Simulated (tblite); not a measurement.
# C$_{4}$H$_{3}$N$_{2}$Si: geometry relaxation (part 2 of 2)

C$_{4}$H$_{3}$N$_{2}$Si, multiplicity 2; GFN2-xTB geometry optimisation, gas phase (tblite 0.8.0). It belongs to a series of runs on one base structure; here: H removed from sp3 C.

Geometry of the input (Å):
```
N  -0.8952  2.2145  -1.2583
C  -0.9878  1.1742  -0.7873
C  -1.0545  -0.1732  -0.1753
C  -0.7675  -0.2471  1.2873
Si 0.5690  -0.9726  0.2754
C  1.9831  -0.0159  -0.2656
N  2.9045  0.6045  -0.5935
H  -1.7283  -0.8552  -0.6835
H  -0.6925  0.6965  1.8082
H  0.6779  -2.4211  0.3700
```

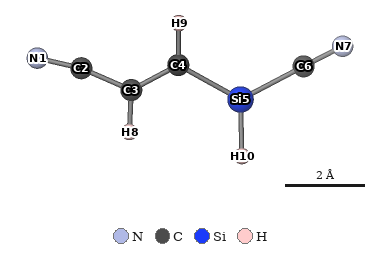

*The geometry at step 80 of the log (ball-and-stick view, seen at a tilt; atoms are numbered from 1 in the order of the input).*

## Trajectory as extended XYZ, continued
```
10
Properties=species:S:1:pos:R:3:forces:R:3 step=46 energy=-475.44787
N    -2.5554    2.3013   -0.7836   -0.1300   0.1470  -0.0400
C    -1.8426    1.4098   -0.6846    0.0700  -0.1080   0.0020
C    -0.9618    0.3248   -0.5184   -0.0170  -0.0710   0.0020
C    -0.3392    0.1209    0.6488    0.0170   0.0260  -0.0050
Si    0.8899   -1.2726    0.9261   -0.0810  -0.0080  -0.0880
C     2.3808   -0.6480    0.0638    0.1920   0.0970   0.0200
N     3.2953   -0.1121   -0.3908   -0.0020  -0.1410   0.0130
H    -0.8243   -0.3132   -1.3861   -0.0280   0.0330   0.1330
H    -0.5126    0.8336    1.4461   -0.0670   0.0210  -0.0040
H     0.4790   -2.6399    0.6562    0.0460   0.0040  -0.0330
10
Properties=species:S:1:pos:R:3:forces:R:3 step=52 energy=-475.47576
N    -2.6438    2.2776   -0.7277   -0.0580   0.1410  -0.0680
C    -1.9012    1.4051   -0.6753   -0.0900  -0.2230  -0.0130
C    -1.0055    0.3326   -0.5294    0.1070   0.0480   0.0790
C    -0.3403    0.1684    0.6240    0.0550   0.0240   0.0740
Si    0.8894   -1.2274    0.8553   -0.0680   0.0900   0.0430
C     2.4735   -0.6551    0.1291    0.2030   0.0170  -0.1670
N     3.4449   -0.2602   -0.3565   -0.2350  -0.1420   0.2370
H    -0.8323   -0.3162   -1.3743   -0.1570   0.0230  -0.1210
H    -0.5507    0.8837    1.4135    0.1360  -0.0710   0.0090
H     0.4748   -2.6040    0.6189    0.1050   0.0940  -0.0720
10
Properties=species:S:1:pos:R:3:forces:R:3 step=58 energy=-475.53282
N    -2.8001    2.2546   -0.7253    0.0840  -0.2130  -0.1240
C    -2.0697    1.3659   -0.6731   -0.0180   0.0670   0.3110
C    -1.1172    0.3473   -0.5050   -0.0710   0.0660  -0.0230
C    -0.3427    0.2753    0.6040   -0.0240  -0.0300  -0.1810
Si    0.9067   -1.0780    0.7726    0.2810   0.0390  -0.1110
C     2.6352   -0.7257    0.2303    0.1250  -0.0290  -0.0080
N     3.7101   -0.6276   -0.1805   -0.3580   0.0560   0.2270
H    -0.9886   -0.3399   -1.3337   -0.0480   0.0730   0.0430
H    -0.5321    0.9722    1.4104    0.1210   0.1330  -0.0840
H     0.6071   -2.4395    0.3777   -0.0910  -0.1620  -0.0520
10
Properties=species:S:1:pos:R:3:forces:R:3 step=63 energy=-475.58138
N    -2.9597    2.1551   -0.6887   -0.1810   0.0750   0.1140
C    -2.1622    1.3355   -0.5709    0.0580   0.0980  -0.2570
C    -1.1420    0.3871   -0.5201    0.0660  -0.1010   0.1590
C    -0.2762    0.3363    0.5274   -0.0840   0.0240  -0.1220
Si    0.9398   -1.0315    0.6939   -0.1090  -0.3120  -0.1820
C     2.7208   -0.8120    0.3298    0.3140   0.0610  -0.1420
N     3.8143   -0.7706   -0.0386   -0.2610   0.0550   0.2410
H    -1.0629   -0.2551   -1.3878   -0.0120  -0.0880   0.0990
H    -0.4429    1.0616    1.3133    0.1900   0.0550   0.0560
H     0.5799   -2.4019    0.3192    0.0190   0.1330   0.0330
10
Properties=species:S:1:pos:R:3:forces:R:3 step=69 energy=-475.67257
N    -3.1161    2.0819   -0.6227   -0.6650   0.6530  -0.0220
C    -2.2457    1.3428   -0.5385    0.4730  -0.4820   0.1260
C    -1.2309    0.3987   -0.4847    0.7670   0.1020   0.3030
C    -0.1966    0.3928    0.4293   -0.3820  -0.0990  -0.4220
Si    0.9445   -1.0388    0.4178    0.4290   0.0890   0.1020
C     2.7884   -0.8662    0.3773   -0.7790  -0.0450   0.1450
N     3.9329   -0.7848    0.3112    0.2610   0.0370  -0.0120
H    -1.2193   -0.2945   -1.3145   -0.1700  -0.1830   0.0750
H    -0.1417    1.1810    1.1772   -0.0050  -0.1210  -0.1800
H     0.4935   -2.4081    0.2251    0.0700   0.0480  -0.1150
10
Properties=species:S:1:pos:R:3:forces:R:3 step=75 energy=-475.75334
N    -3.1642    2.1067   -0.7062    0.0680   0.1270   0.1220
C    -2.2848    1.3890   -0.5083    0.0380  -0.1330   0.0210
C    -1.2941    0.4162   -0.4042    0.1000  -0.3160  -0.0140
C    -0.1590    0.4078    0.3607   -0.0250   0.0400  -0.0570
Si    0.9892   -1.0036    0.2370    0.0840  -0.2160   0.1210
C     2.8010   -0.8920    0.4862    0.4670   0.1370   0.1070
N     3.9520   -0.8268    0.5824   -0.5660  -0.0360  -0.0290
H    -1.4836   -0.4500   -1.0445   -0.0500   0.2390   0.0710
H     0.0795    1.2219    1.0400   -0.1280   0.0780  -0.2510
H     0.5728   -2.3646   -0.0657    0.0120   0.0790  -0.0910
10
Properties=species:S:1:pos:R:3:forces:R:3 step=80 energy=-475.80426
N    -3.1465    2.1074   -0.6668    0.0060   0.3460   0.0550
C    -2.2602    1.3993   -0.4720   -0.0960  -0.2460   0.1160
C    -1.3376    0.3663   -0.3450    0.1080   0.0100   0.0060
C    -0.1224    0.3881    0.2750    0.0850   0.0740  -0.0340
Si    1.0373   -1.0142    0.1719   -0.1100   0.0210   0.0990
C     2.8147   -0.8955    0.5988   -0.1920   0.0780  -0.1200
N     3.9515   -0.8069    0.7572    0.0820  -0.0160   0.1060
H    -1.6913   -0.5219   -0.8483    0.0770  -0.2170  -0.0870
H     0.1873    1.2836    0.7992   -0.0330   0.1150  -0.0820
H     0.5760   -2.3016   -0.2924    0.0730  -0.1660  -0.0590
10
Properties=species:S:1:pos:R:3:forces:R:3 step=86 energy=-475.85704
N    -3.0571    2.1780   -0.5983    0.0850   0.1260   0.0150
C    -2.2365    1.3802   -0.4686   -0.1300  -0.0630   0.1000
C    -1.3375    0.3246   -0.3483    0.0040  -0.0560  -0.0520
C    -0.1096    0.3791    0.2445   -0.1270   0.0190  -0.1120
Si    0.9756   -1.0835    0.2456    0.1120   0.1220  -0.0290
C     2.7573   -0.8331    0.5841    0.2430  -0.0240   0.0870
N     3.8862   -0.7122    0.7883   -0.2600  -0.0040  -0.0250
H    -1.6931   -0.5922   -0.8065    0.0190  -0.0040  -0.0010
H     0.2010    1.3152    0.6959    0.0400  -0.0640  -0.0220
H     0.6225   -2.3514   -0.3592    0.0140  -0.0530   0.0390
10
Properties=species:S:1:pos:R:3:forces:R:3 step=92 energy=-475.88577
N    -2.9986    2.2358   -0.4220    0.1030  -0.1610  -0.0240
C    -2.2616    1.3483   -0.4083   -0.0900   0.3110   0.0400
C    -1.3689    0.2835   -0.3760    0.0440  -0.1000   0.1340
C    -0.0894    0.3762    0.0991   -0.1320  -0.1000  -0.0860
Si    1.0018   -1.0754    0.1409    0.1030   0.1070   0.0130
C     2.7387   -0.8238    0.6552    0.1190   0.0550  -0.0610
N     3.8423   -0.6348    0.9274   -0.0950  -0.0550   0.0480
H    -1.7672   -0.6673   -0.7141    0.0130   0.0750  -0.0440
H     0.2827    1.3278    0.4569   -0.0900   0.0620  -0.0200
H     0.6291   -2.3657   -0.3817    0.0260  -0.1950  -0.0010
10
Properties=species:S:1:pos:R:3:forces:R:3 step=98 energy=-475.90098
N    -2.9821    2.2623   -0.4120    0.1440  -0.1600   0.0450
C    -2.2607    1.3629   -0.3709   -0.1370   0.1250  -0.0620
C    -1.3978    0.2686   -0.3516    0.0380   0.0430   0.0050
C    -0.1023    0.3622    0.0761   -0.1040  -0.0250  -0.0280
Si    1.0333   -1.0583    0.0710   -0.0150  -0.0450   0.0380
C     2.7476   -0.8084    0.6601    0.2520   0.0580  -0.0740
N     3.8520   -0.6472    0.9519   -0.2490  -0.0470   0.0220
H    -1.8103   -0.6664   -0.7124   -0.0140   0.0540   0.0240
H     0.2430    1.3322    0.4202    0.0280  -0.0610  -0.0060
H     0.6861   -2.4032   -0.3550    0.0570   0.0580   0.0350
10
Properties=species:S:1:pos:R:3:forces:R:3 step=104 energy=-475.90865
N    -2.9117    2.3118   -0.3795   -0.1010   0.0700  -0.0070
C    -2.2519    1.3689   -0.3658    0.0860  -0.0520   0.0210
C    -1.4252    0.2473   -0.3466    0.0030  -0.0010  -0.0320
C    -0.1211    0.3286    0.0523    0.0130  -0.0200  -0.0150
Si    1.0294   -1.0804    0.0696   -0.0130  -0.0310  -0.0080
C     2.7465   -0.7737    0.6255    0.0310   0.0530   0.0100
N     3.8274   -0.5744    0.9698   -0.0430  -0.0270  -0.0100
H    -1.8679   -0.6824   -0.6800   -0.0070   0.0200   0.0160
H     0.2416    1.3036    0.3653    0.0180  -0.0510   0.0050
H     0.7417   -2.4447   -0.3330    0.0120   0.0390   0.0200
10
Properties=species:S:1:pos:R:3:forces:R:3 step=109 energy=-475.91083
N    -2.9205    2.3135   -0.3799    0.0200  -0.0450   0.0140
C    -2.2447    1.3805   -0.3594   -0.0100   0.0390  -0.0120
C    -1.4224    0.2551   -0.3474   -0.0010   0.0130  -0.0080
C    -0.1133    0.3160    0.0367   -0.0060  -0.0030   0.0020
Si    1.0292   -1.0982    0.0589   -0.0030   0.0100   0.0060
C     2.7383   -0.7585    0.6217   -0.0240   0.0000   0.0040
N     3.8116   -0.5483    0.9807    0.0160  -0.0040  -0.0040
H    -1.8824   -0.6693   -0.6705   -0.0070  -0.0040   0.0000
H     0.2706    1.2822    0.3487    0.0030   0.0070  -0.0030
H     0.7424   -2.4683   -0.3120    0.0120  -0.0130  -0.0010
10
Properties=species:S:1:pos:R:3:forces:R:3 step=115 energy=-475.91119
N    -2.9286    2.3101   -0.3642    0.0030   0.0010   0.0010
C    -2.2449    1.3831   -0.3589   -0.0060   0.0010  -0.0020
C    -1.4219    0.2585   -0.3547    0.0020   0.0030   0.0040
C    -0.1125    0.3176    0.0284    0.0010  -0.0030  -0.0040
Si    1.0279   -1.0980    0.0614   -0.0020  -0.0070  -0.0040
C     2.7357   -0.7585    0.6274   -0.0030   0.0000   0.0010
N     3.8113   -0.5551    0.9840    0.0040   0.0010  -0.0010
H    -1.8854   -0.6658   -0.6729   -0.0040  -0.0070  -0.0050
H     0.2735    1.2850    0.3341    0.0040   0.0040   0.0050
H     0.7538   -2.4723   -0.3072    0.0010   0.0080   0.0040
```

## Results in brief

- outcome: converged
- total energy: −475.9112 eV
- hardware: 1 CPU thread, shared host
- wall time: 0.52 s
- peak memory: 0.18 GiB

Hardware: one thread of Arm Neoverse V2. The machine was shared with other jobs.
